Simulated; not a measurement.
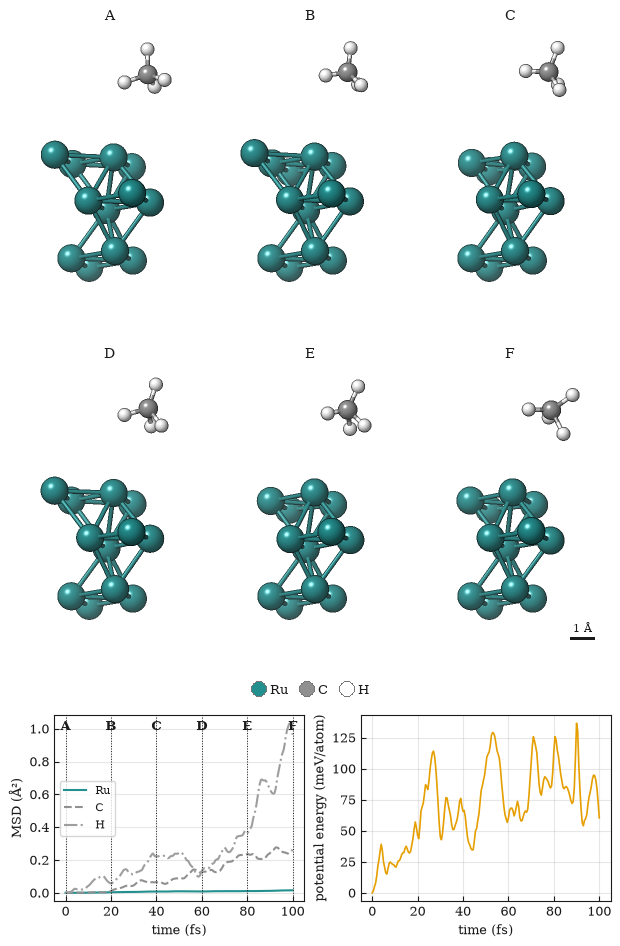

Molecular dynamics of CH4 on Ru(0001) (17 atoms in the cell), 100 fs long. Frames (A at 0 fs, B at 20 fs, C at 40 fs, D at 60 fs, E at 80 fs, F at 100 fs) and the history of the run. A ball-and-stick model of the simulation cell, with the vacuum cut short, seen from a free direction. Atoms that leave the cell re-enter on the other side. Bonds to atoms that aren't drawn are left out.

The calculation used an electronic-structure code, DFT r2SCAN-D3(BJ), scalar-relativistic, plane waves, PAW. Set-up: plane-wave cutoff 500 eV; k-point mesh 2 × 2 × 1; Fermi-Dirac smearing 0.05 eV; low-accuracy preset; 4 atoms held fixed; Langevin thermostat (NVT); set temperature 2400 K; time step 0.5 fs; friction 1 per fs.

Q: What do the frames and curves show?

A: Over the second half the temperature averages 2440 K (spread ±521 K). The potential energy in the second half lies on average 88.2 meV per atom above the first frame. In the second half of the run the atoms are, in the root-mean-square, this far from where they began (common drift taken out): H 0.64 Å, C 0.43 Å, Ru 0.10 Å. The run lasts only 100 fs, too short to tell vibration from diffusion. The friction is so strong that the slow modes are overdamped, and the motion no longer resembles free dynamics.

Limits of the set-up: the k-point mesh may be coarse for a cell with partly filled bands; the program's low-accuracy preset was used; the periodic images lie only 5.4 Å apart, so the values are limited by the cell's size.

The run took 9.2 min on 4 threads of AMD EPYC 9R45 96-Core Processor (Zen 5) (shared host), peak memory 2 GiB.
